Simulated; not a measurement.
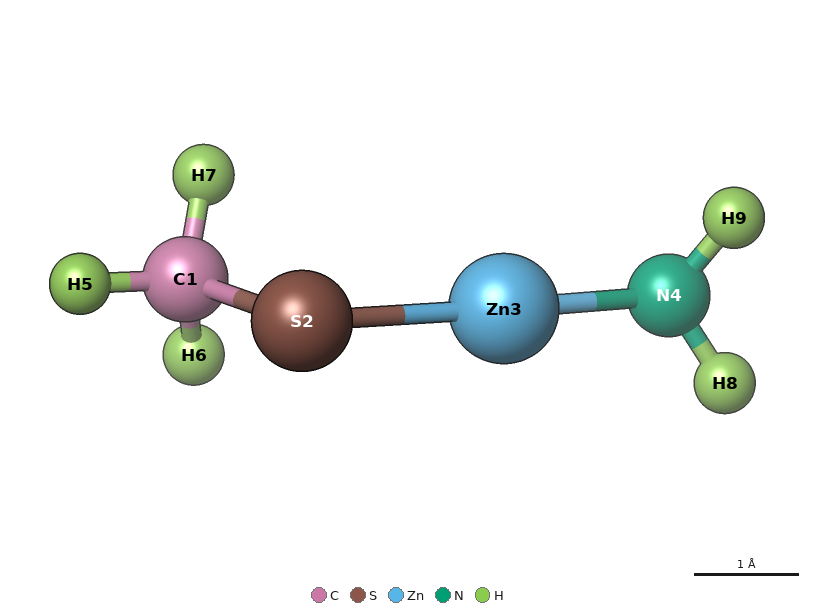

Orthographic view. Depth is shown by fading: the farther an atom, the more it takes the colour of the background. Computed geometry: PBE0-D4/def2-TZVP optimisation.

Give the geometry as a Z-matrix, atoms in numerical order, with these reference atoms: 2 to 1; 3 to 2, 1; 4 to 3, 1, 2; 5 to 1, 2, 3; 6 to 1, 5, 2; 7 to 1, 6, 5; 8 to 4, 3, 1; 9 to 4, 8, 3.

```
C  
S    1   1.824
Zn   2   2.153   1   102.6
N    3   1.815   1   141.5   2   180.0
H    1   1.090   2   106.4   3   180.0
H    1   1.089   5   108.5   2   120.4
H    1   1.089   6   109.8   5  -118.4
H    4   1.010   3   118.1   1  -113.0
H    4   1.010   8   108.5   3   137.9
```

Run time: a run of the PBE0-D4/def2-TZVP relaxation behind this (9 atoms in its input) took 47 s on 4 threads of Arm Neoverse V1. The host was shared, so the time is rough. The program was a development build.
